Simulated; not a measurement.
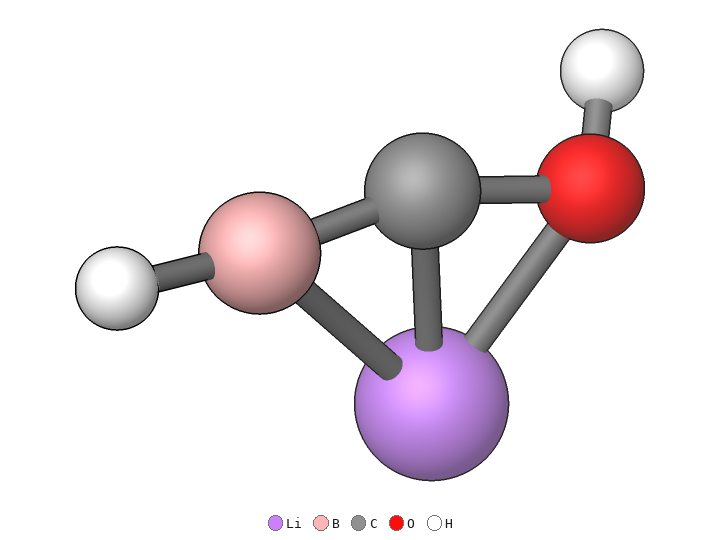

Rendered structure (ball-and-stick style).

The computed structure is the end point of a PBE0-D4/def2-TZVP optimisation. No frequency run is at hand to confirm it as a minimum.

> What is the molecular formula?

CH₂BLiO, 6 atoms: 1 carbon, 2 hydrogen, 1 boron, 1 lithium and 1 oxygen.

> Which point group does it belong to?

C1.

> How many sets of symmetry-equivalent atoms are there?

6: 1 Li, 1 B, 1 C, 1 O, 1 H, 1 H.

> Count the bonded pairs by element.

1 B–Li, 1 C–B, 1 Li–O, 1 B–H, 1 C–O, 1 C–Li, 1 O–H. Sticks follow a distance rule.

More results for the same structure follow; atom numbers are the same in all pictures, views and colours differ.

**Shape**

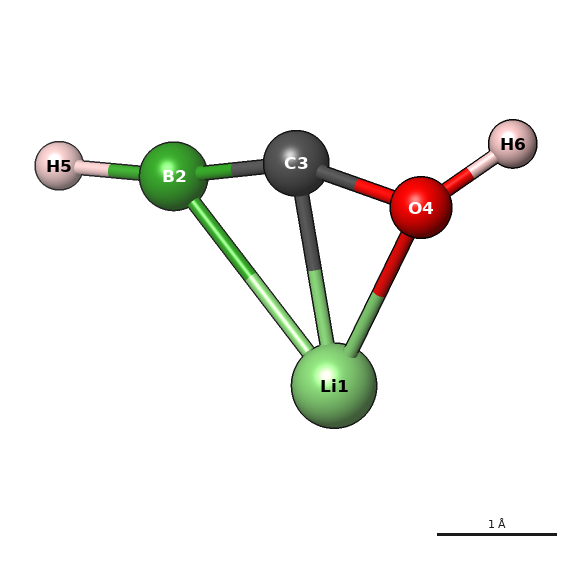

The atoms are numbered. No frequency run is at hand to confirm it as a minimum.

Estimate the angles B2–Li1–C3, B2–Li1–O4, C3–Li1–O4, Li1–B2–C3, Li1–B2–H5, C3–B2–H5, Li1–C3–B2, Li1–C3–O4, B2–C3–O4, Li1–O4–C3, Li1–O4–H6, C3–O4–H6.

```tsv
angle	degrees
B2–Li1–C3	35.1
B2–Li1–O4	76.6
C3–Li1–O4	41.5
Li1–B2–C3	56.4
Li1–B2–H5	133.2
C3–B2–H5	170.3
Li1–C3–B2	88.5
Li1–C3–O4	71.2
B2–C3–O4	159.5
Li1–O4–C3	67.3
Li1–O4–H6	127.3
C3–O4–H6	109.4
```

**Dipole moment**

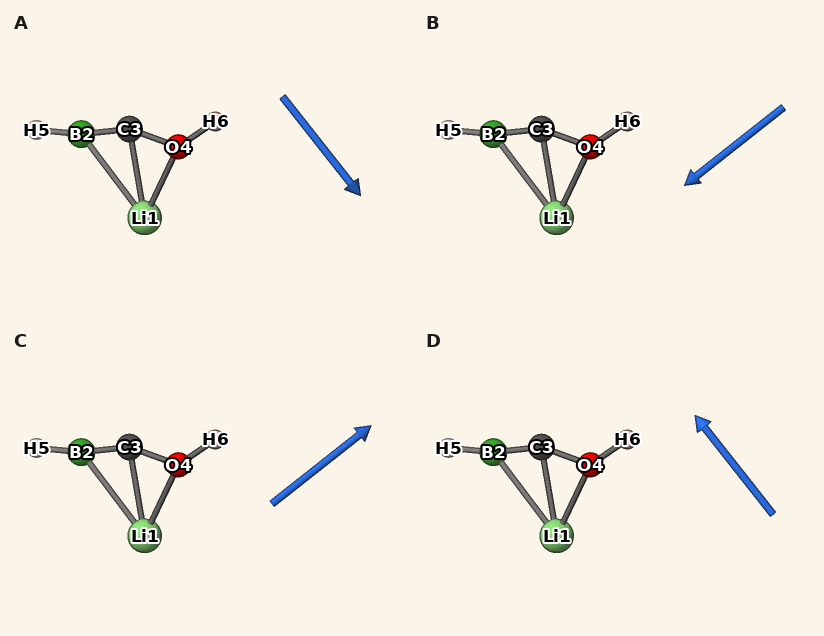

The same molecule four times, each with an arrow. No frequency run is at hand to confirm it as a minimum. Properties computed with RKS PBE0-D4/def2-TZVP.

> Which arrow points along the dipole moment, from the negative to the positive end?

A. The dipole moment is 6.17 D; it points from the side of H5 to the side of Li1 (the outermost atoms at the two ends).

**Charges**

The questions are on Mulliken charges. No frequency run is at hand to confirm it as a minimum. Method: RKS PBE0-D4/def2-TZVP.

List the Mulliken charges.

```tsv
atom	value (e)
Li1	0.73
B2	−0.70
C3	0.05
O4	−0.47
H5	0.03
H6	0.36
```

**Electronic properties**

No frequency run is at hand to confirm it as a minimum. Method: RKS PBE0-D4/def2-TZVPP.

What does the calculation give?

- HOMO energy (Kohn–Sham orbital): −5.06 eV
- LUMO energy (Kohn–Sham orbital): −1.18 eV
- HOMO–LUMO gap: 3.88 eV

Mulliken values depend strongly on the basis set and can even reverse the polarity of a bond.

Wall time of the runs with 6 atoms in the input: PBE0-D4/def2-TZVPP, 2.2 s; PBE0-D4/def2-TZVP, 33 s. They ran on 2 threads of Arm Neoverse N1. Launch command: `dft run in.yaml --threads 2 --pin off --events-out ev --progress --plain --max-ram 4352MiB`. This isn't a like-for-like benchmark. The hosts were shared with other jobs. The program was a development build.
